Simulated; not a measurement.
System: Ga3Cu, space group P-3m1, 4 atoms in the cell.

```xyz
4
Lattice="4.0649 0.0000 0.0000 -2.0325 3.5203 0.0000 0.0000 0.0000 4.9179" Properties=species:S:1:pos:R:3 pbc="T T T"
Ga    0.0000    2.3469    1.0001
Ga    2.0325    1.1734    3.9178
Ga    0.0000    0.0000    2.4589
Cu    0.0000    0.0000    0.0000
```

Computed with an electronic-structure code: DFT PBE, scalar-relativistic, plane waves, PAW, no spin polarisation, 12×12×10 k mesh, 420 eV cutoff, Gaussian smearing of 0.1 eV.

What will the band structure look like? The path is Γ–M–K–Γ–A–L–H–A|L–M|H–K.

A metal: bands cross the Fermi level along this path. Bands cross the Fermi level on every line of the path. At K the nearest levels lie 1.41 eV below and 0.29 eV above the Fermi level.

The structure is an invented one, so it need not be a known or stable phase.

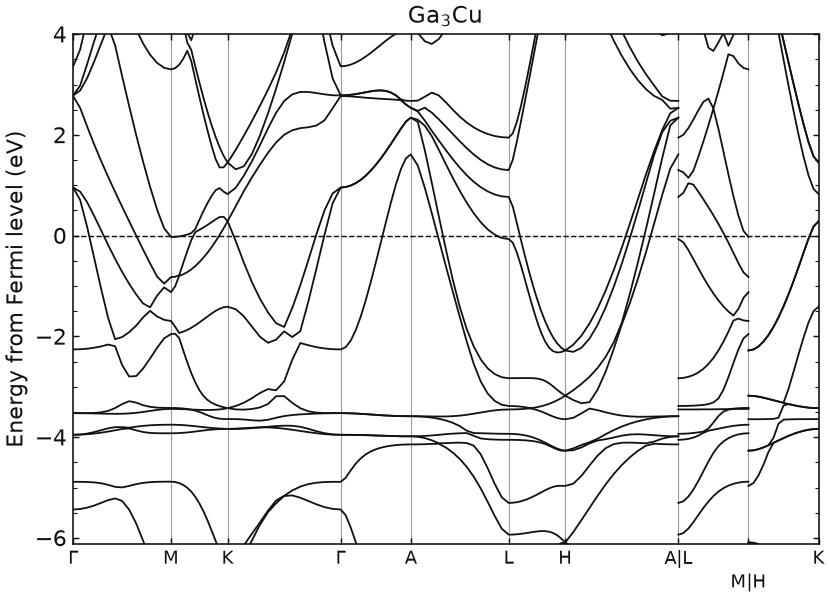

Band structure. Energies are counted from the Fermi level.

Time and hardware: the PBE single point behind this (4 atoms in its input) took 51 s on one thread of Intel Xeon 6975P-C (Granite Rapids), with a peak memory of 0.75 GiB. The host was shared, and the program was a development build.
